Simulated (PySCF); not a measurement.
**Geometry relaxation, with input and output: Si₂N₂H₈**

Si₂N₂H₈, SMILES NN([SiH3])[SiH3], computed with PBE0-D3(BJ)/def2-SVPD geometry optimisation, gas phase (PySCF 2.14.0).

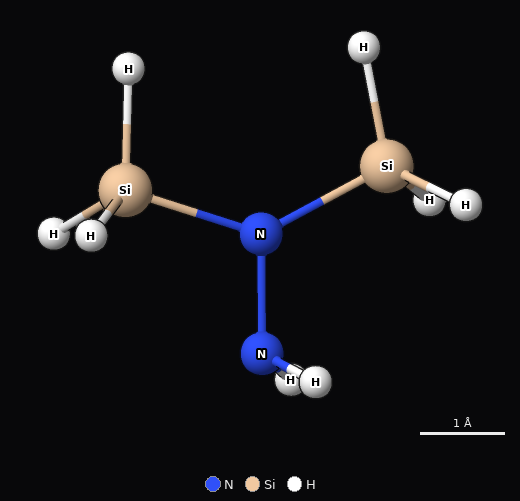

Figure 1. The input geometry (ball-and-stick view, seen at a tilt). Bond lengths as drawn: H–N 1.02 Å, H–Si 1.45 to 1.47 Å, N–N 1.44 Å and N–Si 1.73 to 1.74 Å.

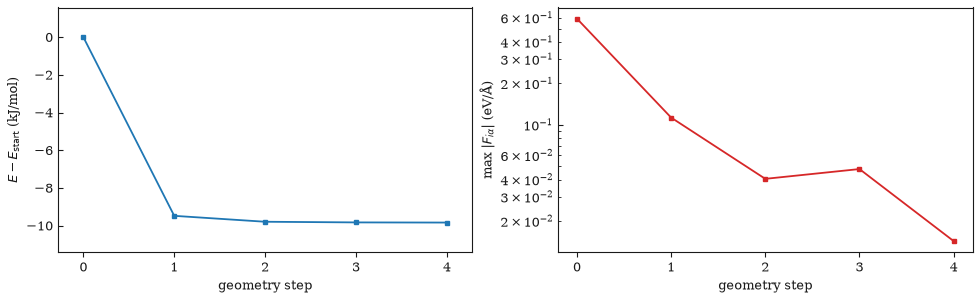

Figure 2. Progress of the relaxation, step by step (steps are counted from 0).

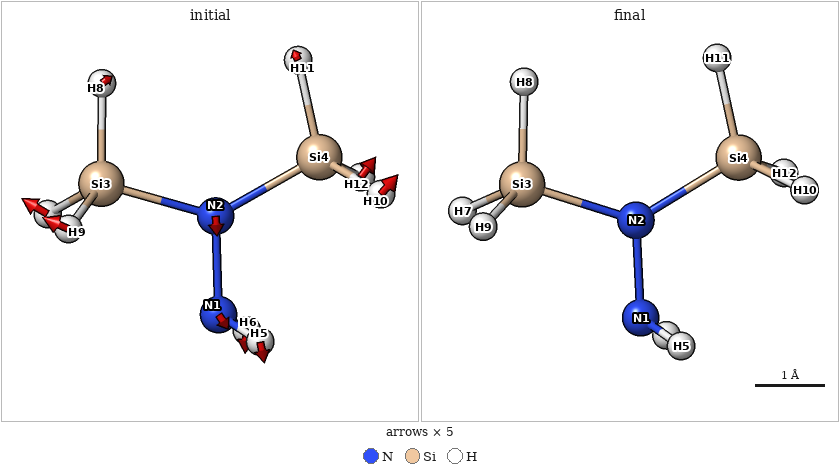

Figure 3. Before (left) and after (right) the relaxation, at one scale (ball-and-stick view, seen on its broad side). The red arrows give the displacements, magnified 5 times. Over 4 geometry steps the energy falls by 9.84 kJ/mol. The largest force component goes from 0.59 to 0.014 eV/Å. The atom that moves furthest after the best rigid fit is H7 (0.090 Å). By element the largest moves are H 0.090 Å, N 0.062 Å, Si 0.014 Å. Distances before and after: Si4–H11 1.453 → 1.490 Å, Si3–H7 1.464 → 1.494 Å, Si4–H10 1.471 → 1.498 Å, N2–Si4 1.732 → 1.748 Å. Among the angles that change: Si3–N2–Si4 134.6° → 131.1°, N2–Si3–H7 108.0° → 110.9°, N1–N2–Si3 108.1° → 110.9°. (Atoms are counted from 1 in the order of the input.)

The input and output of the run follow.

### The input
```
{"job": {"xc": "PBE0", "basis": "def2-SVPD", "d3": "d3bj", "grid": 2, "kind": "geom"}, "charge": 0, "multiplicity": 1}
N     -0.999681     0.003634    -1.181317
N     -0.091908    -0.028619    -0.066399
Si    -0.583954    -1.317602     0.994282
Si     1.188041     1.138082    -0.051226
H     -0.474628    -0.130839    -2.043265
H     -1.437346     0.921681    -1.228104
H     -1.954257    -1.045343     1.431304
H      0.359130    -1.304186     2.110645
H     -0.524186    -2.573918     0.244516
H      1.974468     0.964462    -1.281856
H      1.959511     0.893498     1.155703
H      0.584808     2.479148    -0.084284
```

The first line tells a small driver script what to run in PySCF; the rest is the geometry in Å.

Run as:
```bash
OMP_NUM_THREADS=1 python <driver script> task.json out
```

### Output
```
step   0  E = -692.65583990  max force = 0.011474
step   1  E = -692.65944991  max force = 0.002194
step   2  E = -692.65956963  max force = 0.000787
step   3  E = -692.65958283  max force = 0.000927
step   4  E = -692.65958590  max force = 0.000277
optimisation converged
```

### Trajectory as extended XYZ (Å, eV, eV/Å), 5 frames, from step=0 to step=4
```
12
Properties=species:S:1:pos:R:3:forces:R:3 step=0 energy=-18848.12544
N    -0.9997    0.0036   -1.1813    0.3394   0.1603   0.1921
N    -0.0919   -0.0286   -0.0664   -0.4524  -0.1033  -0.4001
Si   -0.5839   -1.3176    0.9943    0.1352   0.4772  -0.4480
Si    1.1880    1.1381   -0.0512   -0.4939  -0.3141  -0.1763
H    -0.4746   -0.1308   -2.0433   -0.0465  -0.0663  -0.0827
H    -1.4373    0.9217   -1.2281   -0.1193   0.0037  -0.0285
H    -1.9543   -1.0453    1.4313   -0.5272  -0.0640   0.2971
H     0.3591   -1.3042    2.1107    0.3408  -0.1076   0.5458
H    -0.5242   -2.5739    0.2445   -0.0291  -0.5900  -0.1199
H     1.9745    0.9645   -1.2819    0.4117   0.0425  -0.3718
H     1.9595    0.8935    1.1557    0.4998   0.0138   0.5630
H     0.5848    2.4792   -0.0843   -0.0587   0.5478   0.0293
12
Properties=species:S:1:pos:R:3:forces:R:3 step=1 energy=-18848.22367
N    -1.0054    0.0561   -1.2547    0.0460   0.0275   0.0501
N    -0.1399   -0.0120   -0.1231   -0.0351  -0.0034  -0.0464
Si   -0.6184   -1.3010    0.9596   -0.0567  -0.1104   0.0666
Si    1.1712    1.1408   -0.0453    0.0811   0.1128  -0.0413
H    -0.4807   -0.0746   -2.1177   -0.0012  -0.0294   0.0170
H    -1.4742    0.9595   -1.2954   -0.0011  -0.0207   0.0222
H    -2.0095   -1.0976    1.4738    0.0469   0.0386  -0.0379
H     0.3372   -1.3039    2.1104    0.0029   0.0437  -0.0528
H    -0.5767   -2.6326    0.2775    0.0208   0.0635  -0.0134
H     2.0429    1.0103   -1.2599   -0.0406  -0.0195   0.0292
H     1.9811    0.9154    1.1860   -0.0543  -0.0513   0.0041
H     0.6316    2.5410   -0.0511   -0.0088  -0.0515   0.0027
12
Properties=species:S:1:pos:R:3:forces:R:3 step=2 energy=-18848.22693
N    -1.0072    0.0530   -1.2511    0.0110   0.0206   0.0049
N    -0.1390   -0.0103   -0.1244   -0.0147   0.0082  -0.0379
Si   -0.6159   -1.2979    0.9579   -0.0037  -0.0357   0.0405
Si    1.1720    1.1413   -0.0445    0.0318   0.0267   0.0056
H    -0.4866   -0.0852   -2.1151   -0.0119  -0.0093   0.0015
H    -1.4779    0.9549   -1.2921   -0.0047  -0.0104  -0.0055
H    -2.0040   -1.0844    1.4677    0.0023   0.0088  -0.0063
H     0.3470   -1.2867    2.0996    0.0037   0.0035  -0.0008
H    -0.5686   -2.6232    0.2700    0.0046   0.0065  -0.0062
H     2.0438    1.0059   -1.2553   -0.0038  -0.0007   0.0010
H     1.9646    0.8955    1.1929   -0.0131  -0.0143   0.0050
H     0.6311    2.5383   -0.0454   -0.0015  -0.0038  -0.0018
12
Properties=species:S:1:pos:R:3:forces:R:3 step=3 energy=-18848.22729
N    -1.0094    0.0532   -1.2521    0.0031  -0.0014   0.0155
N    -0.1395   -0.0090   -0.1268   -0.0173   0.0159  -0.0477
Si   -0.6135   -1.2963    0.9587    0.0063  -0.0004   0.0094
Si    1.1729    1.1415   -0.0437    0.0035  -0.0048   0.0110
H    -0.4938   -0.0909   -2.1178    0.0006  -0.0051   0.0053
H    -1.4820    0.9538   -1.2958    0.0027  -0.0022   0.0034
H    -2.0010   -1.0801    1.4676   -0.0035  -0.0016   0.0019
H     0.3522   -1.2808    2.0980   -0.0013  -0.0034   0.0020
H    -0.5643   -2.6204    0.2693   -0.0003  -0.0046   0.0003
H     2.0474    1.0060   -1.2521    0.0037   0.0034  -0.0012
H     1.9564    0.8854    1.1973    0.0003   0.0003   0.0014
H     0.6338    2.5388   -0.0423    0.0021   0.0039  -0.0014
12
Properties=species:S:1:pos:R:3:forces:R:3 step=4 energy=-18848.22737
N    -1.0113    0.0525   -1.2519   -0.0026  -0.0019   0.0063
N    -0.1398   -0.0079   -0.1288   -0.0032   0.0045  -0.0143
Si   -0.6127   -1.2953    0.9585    0.0084   0.0088  -0.0002
Si    1.1736    1.1420   -0.0438   -0.0048  -0.0110   0.0090
H    -0.4977   -0.0953   -2.1181   -0.0004  -0.0006  -0.0012
H    -1.4834    0.9530   -1.2966    0.0007   0.0012  -0.0023
H    -2.0002   -1.0790    1.4677   -0.0015  -0.0021   0.0013
H     0.3535   -1.2793    2.0973   -0.0012  -0.0031   0.0020
H    -0.5632   -2.6196    0.2694   -0.0008  -0.0026   0.0014
H     2.0506    1.0075   -1.2505    0.0026   0.0018  -0.0003
H     1.9536    0.8828    1.1988    0.0016   0.0028  -0.0008
H     0.6363    2.5400   -0.0418    0.0012   0.0023  -0.0009
```

### Summary

| quantity | value |
| --- | --- |
| outcome | converged |
| total energy | −692.659586 hartree |
| dipole moment | 1.32 D |
| point group | Cs |
| hardware | 1 CPU thread, shared host |
| wall time | 86 s |
| peak memory | 0.67 GiB |

Hardware: one thread of Arm Neoverse N1. The machine was shared with other jobs.
